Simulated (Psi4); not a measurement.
# SiHF (SMILES F[SiH]), step by step

We compute a structure relaxation (singlet SiHF, PBEh-3c/def2-mSVP), then a single-point energy (doublet SiHF+, UPBEh-3c/def2-mSVP), then a structure relaxation (doublet SiHF+, UPBEh-3c/def2-mSVP), then the energy (singlet SiHF, PBEh-3c/def2-mSVP) of FHSi. 

Program for the calculation: Psi4 1.11.

### Step 1. Starting point

The species is SiHF (3 atoms), meant as a singlet with charge 0. SMILES: `F[SiH]`. All atoms were displaced at random from a relaxed shape. The run starts from this shape.

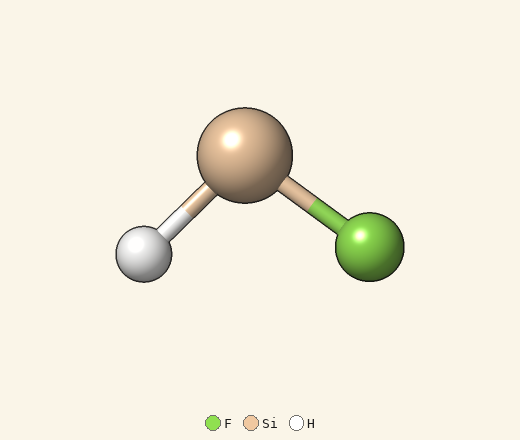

The structure, seen from a chosen angle (fluorine green, silicon light orange, hydrogen white).

### Step 2. A structure relaxation at PBEh-3c/def2-mSVP (density fitting) (run 1)

calc.in reads:

```
memory 1600 mb

molecule {
  F     -1.069614     0.039964    -0.599308
  Si     0.264485     0.591159     0.177037
  H      0.932295    -0.705596     0.483454
}


e_tot, wfn = opt('pbeh-3c', return_wfn=True)
print_variables()
```

On the command line:

```console
psi4 calc.in calc.out -n 1
```

calc.out:

```text
Psi4 1.11 release

gradient() will perform analytic gradient computation.

   => Loading Basis Set <=

    Name: DEF2-MSVP
    Role: ORBITAL
    Keyword: BASIS

   => PBEH3C: Empirical Dispersion <=

        s6 =       1.000000
        s8 =       0.000000
        a1 =       0.486000
        a2 =       4.500000

         ---------------------------------------------------------
                                   SCF
                              RKS Reference
                        1 Threads,   1525 MiB Core
         ---------------------------------------------------------

  ==> Geometry <==

    Molecular point group: cs
    Full point group: Cs

    Geometry (in Angstrom), charge = 0, multiplicity = 1:

       Center              X                  Y                   Z               Mass
    ------------   -----------------  -----------------  -----------------  -----------------
         F           -0.947654302526    -0.306036343093     0.000000000000    18.998403162730
         SI           0.595686247474     0.245731339521     0.000000000000    27.976926534650
         H            1.328056033728    -1.052370967771     0.000000000000     1.007825032230

  Running in cs symmetry.

  Rotational constants: A =      8.14990  B =      0.53888  C =      0.50546 [cm^-1]
  Rotational constants: A = 244327.83775  B =  16155.15443  C =  15153.21180 [MHz]
  Nuclear repulsion =   47.640126036692003

  Charge       = 0
  Multiplicity = 1
  Electrons    = 24
  Nalpha       = 12
  Nbeta        = 12

  ==> Algorithm <==

  SCF Algorithm Type is DF.
  DIIS enabled.
  MOM disabled.
  Fractional occupation disabled.
  Guess Type is SAD.
  Energy threshold   = 1.00e-08
  Density threshold  = 1.00e-08
  Integral threshold = 1.00e-12

  ==> Primary Basis <==

  Basis Set: DEF2-MSVP
    Blend: DEF2-MSVP
    Number of shells: 17
    Number of basis functions: 35
    Number of Cartesian functions: 37
    Spherical Harmonics?: true
    Max angular momentum: 2

  ==> DFT Potential <==

   => LibXC <=

    Version 7.1.2

   => Composite Functional: PBEH3C <=

    PBE Hybrid based 3C composite method with a small basis set, gCP and D3(BJ)

    Deriv               =              1
    GGA                 =           TRUE
    Meta                =          FALSE

    Exchange Hybrid     =           TRUE
    MP2 Hybrid          =          FALSE

   => Exchange Functionals <=

    0.5800     XC_GGA_X_PBE

   => Exact (HF) Exchange <=

    0.4200               HF

   => Correlation Functionals <=

    1.0000     XC_GGA_C_PBE

   => LibXC Density Thresholds  <==

    XC_GGA_C_PBE:  1.00E-12
    XC_GGA_X_PBE:  1.00E-15

   => Molecular Quadrature <=

    Radial Scheme          =       TREUTLER
    Pruning Scheme         =           NONE
    Nuclear Scheme         =       TREUTLER

    Blocking Scheme        =         OCTREE
    BS radius alpha        =              1
    Pruning alpha          =              1
    Radial Points          =             75
    Spherical Points       =            302
    Total Points           =          65194
    Total Blocks           =            548
    Max Points             =            255
    Max Functions          =             35
    Weights Tolerance      =       1.00E-15

   => Loading Basis Set <=

    Name: (DEF2-MSVP AUX)
    Role: JKFIT
    Keyword: DF_BASIS_SCF

  ==> Integral Setup <==

  DFHelper Memory: AOs need 0.003 GiB; user supplied 1.058 GiB.
  SCF_SUBTYPE=INCORE selected. In-core MEM_DF algorithm will be used.
  Using in-core AOs.

  ==> MemDFJK: Density-Fitted J/K Matrices <==

    J tasked:                   Yes
    K tasked:                   Yes
    wK tasked:                   No
    Memory [MiB]:              1083
    Algorithm:                 Core
    Schwarz Cutoff:           1E-12
    Mask sparsity (%):       0.3265
    Fitting Condition:        1E-10

   => Auxiliary Basis Set <=

  Basis Set: (DEF2-MSVP AUX)
    Blend: DEF2-UNIVERSAL-JKFIT
    Number of shells: 69
    Number of basis functions: 223
    Number of Cartesian functions: 268
    Spherical Harmonics?: true
    Max angular momentum: 4

  Cached 100.0% of DFT collocation blocks in 0.059 [GiB].

  Minimum eigenvalue in the overlap matrix is 3.7290619395E-02.
  Reciprocal condition number of the overlap matrix is 1.1646206893E-02.
    Using symmetric orthogonalization.

  ==> Pre-Iterations <==

  SCF Guess: Superposition of Atomic Densities via on-the-fly atomic UHF (no occupation information).

   -------------------------
    Irrep   Nso     Nmo
   -------------------------
     A'        26      26
     A"         9       9
   -------------------------
    Total      35      35
   -------------------------

  ==> Iterations <==

                           Total Energy        Delta E     RMS |[F,P]|

   @DF-RKS iter SAD:  -388.81854187515779   -3.88819e+02   0.00000e+00
   @DF-RKS iter   1:  -389.33586377527331   -5.17322e-01   1.17920e-02 DIIS/ADIIS
   @DF-RKS iter   2:  -389.31034401672326    2.55198e-02   1.60378e-02 DIIS/ADIIS
   @DF-RKS iter   3:  -389.37069216522343   -6.03481e-02   3.81571e-04 DIIS/ADIIS
   @DF-RKS iter   4:  -389.37074637723987   -5.42120e-05   1.05629e-04 DIIS/ADIIS
   @DF-RKS iter   5:  -389.37075043276286   -4.05552e-06   1.01957e-05 DIIS
   @DF-RKS iter   6:  -389.37075048881303   -5.60502e-08   2.24067e-06 DIIS
   @DF-RKS iter   7:  -389.37075049146006   -2.64703e-09   3.61484e-07 DIIS
   @DF-RKS iter   8:  -389.37075049155015   -9.00968e-11   4.40844e-08 DIIS
   @DF-RKS iter   9:  -389.37075049155317   -3.01270e-12   1.17344e-08 DIIS
   @DF-RKS iter  10:  -389.37075049155305    1.13687e-13   1.38621e-09 DIIS
  Energy and wave function converged.

[... 29 lines left out ...]
  @DF-RKS Final Energy:  -389.37075049155305
[... 5 lines left out ...]
    Two-Electron Energy =                 217.1586454778088466
[... 2 lines left out ...]
    VV10 Nonlocal Energy =                  0.0000000000000000
[... 16 lines left out ...]
 Dipole Y            :          0.6215353           -0.6925077           -0.0709724
[... 112 lines left out ...]
	                                 ==> Convergence Check <==
[... 8 lines left out ...]
	  Convergence Criteria     1.00e-06 *    3.00e-04 *             o    1.20e-03 *             o~
[... 117 lines left out ...]
   @DF-RKS iter   0:  -389.37043550574055   -3.89370e+02   2.75219e-03
[... 2 lines left out ...]
   @DF-RKS iter   3:  -389.37162099300491   -5.14535e-06   4.03453e-05 DIIS
[... 2 lines left out ...]
   @DF-RKS iter   6:  -389.37162143289925   -1.20343e-09   1.62212e-07 DIIS
[... 2 lines left out ...]
  Energy and wave function converged.
[... 16 lines left out ...]
    Nuclear Repulsion Energy =             47.8418021500292312
[... 2 lines left out ...]
    DFT Exchange-Correlation Energy =     -18.3744603910156137
[... 2 lines left out ...]
    Total Energy =                       -389.3716214329255649
[... 16 lines left out ...]
 Dipole Z            :          0.0000000            0.0000000            0.0000000
[... 82 lines left out ...]
	Measures of convergence in internal coordinates in au.
[... 70 lines left out ...]
    Weights Tolerance      =       1.00E-15
[... 22 lines left out ...]
   @DF-RKS iter   1:  -389.37167907491266    9.18939e-04   9.70934e-05 DIIS
[... 2 lines left out ...]
   @DF-RKS iter   4:  -389.37168325383237   -3.73171e-08   1.59969e-06 DIIS
[... 2 lines left out ...]
   @DF-RKS iter   7:  -389.37168325686815   -2.72848e-12   1.17479e-08 DIIS
[... 8 lines left out ...]
    Final Occupation by Irrep:
[... 10 lines left out ...]
    One-Electron Energy =                -636.2311048391696886
[... 2 lines left out ...]
    Empirical Dispersion Energy =           0.0030657605109381
[... 16 lines left out ...]
 Dipole X            :         -1.7532395            2.1327600            0.3795205
[... 42 lines left out ...]
    Weights Tolerance      =       1.00E-15
[... 46 lines left out ...]
	   Step    Total Energy     Delta E     Max Force     RMS Force      Max Disp      RMS Disp
[... 85 lines left out ...]
                           Total Energy        Delta E     RMS |[F,P]|
[... 3 lines left out ...]
   @DF-RKS iter   2:  -389.37168654950057   -5.25038e-08   4.91917e-06 DIIS
[... 2 lines left out ...]
   @DF-RKS iter   5:  -389.37168655827224   -6.95763e-11   5.68116e-08 DIIS
[... 2 lines left out ...]
  Energy and wave function converged.
[... 34 lines left out ...]
    Nuclear Repulsion Energy =             47.9082771045069435
[... 2 lines left out ...]
    DFT Exchange-Correlation Energy =     -18.3746365869302011
[... 2 lines left out ...]
    Total Energy =                       -389.3716865582742344
[... 16 lines left out ...]
 Dipole Z            :          0.0000000            0.0000000            0.0000000
[... 2 lines left out ...]
 ------------------------------------------------------------------------------------

	total time  =          1 seconds =       0.02 minutes

         ------------------------------------------------------------
                                   SCF GRAD
         ------------------------------------------------------------

  ==> Geometry <==

    Molecular point group: cs
    Full point group: Cs

    Geometry (in Angstrom), charge = 0, multiplicity = 1:

       Center              X                  Y                   Z               Mass
    ------------   -----------------  -----------------  -----------------  -----------------
         F           -0.929478633124    -0.326736344065     0.000000000000    18.998403162730
         SI           0.583578919565     0.260970168812     0.000000000000    27.976926534650
         H            1.321524273361    -1.085182857298     0.000000000000     1.007825032230

  Nuclear repulsion =   47.908277104506944

   => Molecular Quadrature <=

    Radial Scheme          =       TREUTLER
    Pruning Scheme         =           NONE
    Nuclear Scheme         =       TREUTLER

    Blocking Scheme        =         OCTREE
    BS radius alpha        =              1
    Pruning alpha          =              1
    Radial Points          =             75
    Spherical Points       =            302
    Total Points           =          65191
    Total Blocks           =            551
    Max Points             =            255
    Max Functions          =             35
    Weights Tolerance      =       1.00E-15

  -Total Gradient:
     Atom            X                  Y                   Z
    ------   -----------------  -----------------  -----------------
       1       -0.000103207201    -0.000072095091     0.000000000000
       2        0.000075918895     0.000133789143     0.000000000000
       3        0.000072293127    -0.000094516166     0.000000000000

	total time  =          0 seconds =       0.00 minutes

    			-----------------------------------------

    			 OPTKING 3.0: for geometry optimizations

    			        with contributions from

    			-----------------------------------------

	                            ===> Fragment 1 <==

	 Z (Atomic Numbers)          Masses                          Geom
	       9.000000            18.998403         -1.75646006 -0.61744221  0.00000000
	      14.000000            27.976927          1.10280433  0.49316215  0.00000000
	       1.000000             1.007825          2.49731894 -2.05069840  0.00000000

	 - Coordinate -           - BOHR/RAD -       - ANG/DEG -
	 R(1,2)           =         3.067382           1.623189
	 R(2,3)           =         2.901017           1.535152
	 B(1,2,3)         =         1.701761          97.503718

	        --- Internal Coordinate Step in ANG or DEG, aJ/ANG or AJ/DEG ---
	-------------------------------------------------------------------------------
	           Coordinate      Previous         Force          Change          New
	           ----------      --------        ------          ------        ------
	               R(1,2)       1.62319       -0.00104       -0.00019       1.62300
	               R(2,3)       1.53515       -0.00088       -0.00032       1.53483
	             B(1,2,3)      97.50372        0.00000        0.00255      97.50627
	-------------------------------------------------------------------------------

	                                 ==> Convergence Check <==

	Measures of convergence in internal coordinates in au.

	Criteria marked as inactive (o), active & met (*), and active & unmet ( ).

	----------------------------------------------------------------------------------------------
	   Step    Total Energy     Delta E     Max Force     RMS Force      Max Disp      RMS Disp
	----------------------------------------------------------------------------------------------
	  Convergence Criteria     1.00e-06 *    3.00e-04 *             o    1.20e-03 *             o
	----------------------------------------------------------------------------------------------
	     4    -389.37168656   -3.30e-06      1.27e-04 *    9.57e-05 o    6.00e-04 *    4.05e-04 o  ~
	----------------------------------------------------------------------------------------------

Next Geometry in Ang
	Fragment 1 (Ang)

	    F  -0.9293274117  -0.3267416217   0.0000000000
	   Si   0.5835779823   0.2608325548   0.0000000000
	    H   1.3213739892  -1.0850399656   0.0000000000

    Final optimized geometry and variables:
    Molecular point group: cs
    Full point group: Cs

    Geometry (in Angstrom), charge = 0, multiplicity = 1:

    F           -0.929478633124    -0.326736344065     0.000000000000
    SI           0.583578919565     0.260970168812     0.000000000000
    H            1.321524273361    -1.085182857298     0.000000000000

  Variable Map:
  ----------------------------------------------------------------------------
  "CURRENT ENERGY"                      =>    -389.371686558274
  "CURRENT REFERENCE ENERGY"            =>    -389.371686558274
  "DD SOLVATION ENERGY"                 =>       0.000000000000
  "DFT FUNCTIONAL TOTAL ENERGY"         =>    -389.374767343624
  "DFT TOTAL ENERGY"                    =>    -389.371686558274
  "DFT VV10 ENERGY"                     =>       0.000000000000
  "DFT XC ENERGY"                       =>     -18.374636586930
  "DISPERSION CORRECTION ENERGY"        =>      -0.000462240350
  "GRID ELECTRONS ALPHA"                =>      12.000000294798
  "GRID ELECTRONS BETA"                 =>      12.000000294798
  "GRID ELECTRONS TOTAL"                =>      24.000000589595
  "NUCLEAR REPULSION ENERGY"            =>      47.908277104507
  "ONE-ELECTRON ENERGY"                 =>    -636.296185924506
  "OPTIMIZATION ITERATIONS"             =>       4.000000000000
  "PBEH3C DISPERSION CORRECTION ENERGY" =>      -0.000462240350
  "PCM POLARIZATION ENERGY"             =>       0.000000000000
  "PE ENERGY"                           =>       0.000000000000
  "SCF ITERATION ENERGY"                =>    -389.371686558274
  "SCF ITERATIONS"                      =>       7.000000000000
  "SCF TOTAL ENERGY"                    =>    -389.371686558274
  "TWO-ELECTRON ENERGY"                 =>     217.387778063305
  "XC GRID RADIAL POINTS"               =>      75.000000000000
  "XC GRID SPHERICAL POINTS"            =>     302.000000000000
  "XC GRID TOTAL POINTS"                =>   65191.000000000000

  Array Variable Map:
  ----------------------------------------------------------------------------
  "-D GRADIENT"                         =>       0.001336014132 ... 0.000000000000 3 by 3
  "CURRENT DIPOLE"                      =>       0.379096039505 ... 0.000000000000 1 by 3
  "CURRENT GRADIENT"                    =>      -0.000103207201 ... 0.000000000000 3 by 3
  "DFT TOTAL GRADIENT"                  =>      -0.000103207201 ... 0.000000000000 3 by 3
  "DISPERSION CORRECTION GRADIENT"      =>      -0.000010034814 ... 0.000000000000 3 by 3
  "PBEH3C DISPERSION CORRECTION GRADIENT" =>      -0.000010034814 ... 0.000000000000 3 by 3
  "SCF DIPOLE"                          =>       0.379096039505 ... 0.000000000000 1 by 3
  "SCF TOTAL ENERGIES"                  =>    -389.372519827651 ... -389.371686558274 1 by 8
  "SCF TOTAL GRADIENT"                  =>      -0.000103207201 ... 0.000000000000 3 by 3

    Psi4 run time: 0:00:07.97

[set-up sections that repeat, and orbital energies of the middle runs, are left out above]
```

The script printed:

```text
Optimizer: Optimization complete!
```

It took 9.3 s on 1 thread of AMD EPYC 7B13 (Zen 3), shared host; peak memory 0.29 GiB.

Step by step:

| step | energy from the first frame kept (eV) | largest force (eV/Å) |
| --- | --- | --- |
| 0 | 0.0000 | 1.0363 |
| 1 | -0.0237 | 0.2080 |
| 2 | -0.0254 | 0.0427 |
| 3 | -0.0255 | 0.0079 |

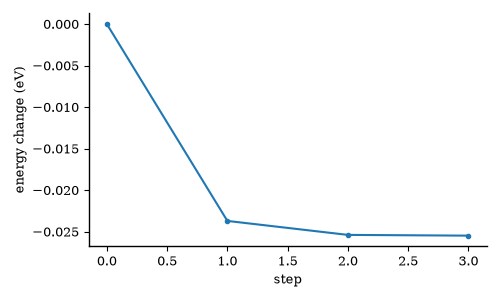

Energy along the run.

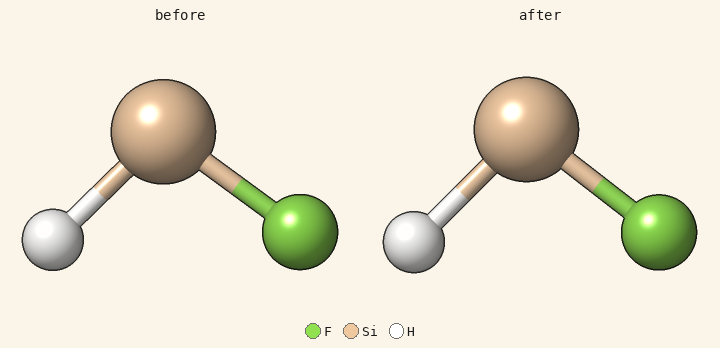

Before and after, at one scale.

After the run. Bond lengths: F1–Si2 1.623 Å, Si2–H3 1.535 Å. Angles: F1–Si2–H3 97.5°.

### Step 3. The doublet cation: the energy at UPBEh-3c/def2-mSVP (density fitting) (run 2)

run.py reads:

```python
import psi4

psi4.set_memory(1600000000)
psi4.set_num_threads(1)
psi4.core.set_output_file('psi4.out', False)

m = psi4.geometry("""
1 2
F     -1.053297     0.019285    -0.591246
Si     0.253583     0.606382     0.171724
H      0.927327    -0.738374     0.478957
symmetry c1
""")

psi4.set_options({
    'reference': 'uks',
})

energy_value = psi4.energy('pbeh-3c', molecule=m)
print(f'total energy {energy_value:.8f} hartree = {energy_value * 27.211386:.5f} eV')
```

On the command line:

```console
python run.py
```

psi4.out, cut to the lines that bear on the results:

```text
[...]
  Running in c1 symmetry.
[...]
  Nuclear repulsion =   47.908282143617981
[...]
  Multiplicity = 2
[...]
  Nalpha       = 12
  Nbeta        = 11
[...]
    Number of basis functions: 35
[...]
   @DF-UKS iter   1:  -388.96392339788400   -1.43497e-01   9.48448e-03 ADIIS/DIIS
[...]
   @DF-UKS iter   9:  -389.01692777854731   -6.89153e-09   3.67600e-07 DIIS
[...]
   @S^2 Observed:                7.588704743E-01
[...]
    Orbital Energies [Eh]
    ---------------------
    Alpha Occupied:
       1A    -67.159850     2A    -25.376608     3A     -5.924353
       4A     -4.216579     5A     -4.215043     6A     -4.210820
       7A     -1.580441     8A     -0.901843     9A     -0.800768
      10A     -0.773005    11A     -0.759483    12A     -0.626563
    Alpha Virtual:
      13A     -0.359625    14A     -0.239218    15A     -0.149916
      16A     -0.045336    17A      0.124995    18A      0.142617
      19A      0.164127    20A      0.190306    21A      0.212094
      22A      0.222231    23A      0.304699    24A      0.461941
      25A      0.763554    26A      1.007146    27A      1.012624
[...]
  @DF-UKS Final Energy:  -389.01692777854731
   => Energetics <=
    Nuclear Repulsion Energy =             47.9082821436179813
    One-Electron Energy =                -628.7841557690449008
    Two-Electron Energy =                 210.0299444750654914
    DFT Exchange-Correlation Energy =     -18.1740794153251031
    Empirical Dispersion Energy =           0.0030807871392334
    VV10 Nonlocal Energy =                  0.0000000000000000
    Total Energy =                       -389.0169277785473128
[...]
 Multipole Moments:
 ------------------------------------------------------------------------------------
     Multipole            Electronic (a.u.)      Nuclear  (a.u.)        Total (a.u.)
 ------------------------------------------------------------------------------------
 L = 1.  Multiply by 2.5417464519 to convert [e a0] to [Debye]
 Dipole X            :         -0.4794111            2.1284387            1.6490276
 Dipole Y            :          1.2447638           -0.7034079            0.5413558
 Dipole Z            :          0.0000000           -0.0000000            0.0000000
 Magnitude           :                                                    1.7356146
[...]
```

The script printed:

```text
total energy -389.01692778 hartree = -10585.68978 eV
```

Run time: 5.1 s. Hardware: 1 thread of AMD EPYC 7B13 (Zen 3), shared host; peak memory 0.26 GiB.

[end of part 1 of 2]
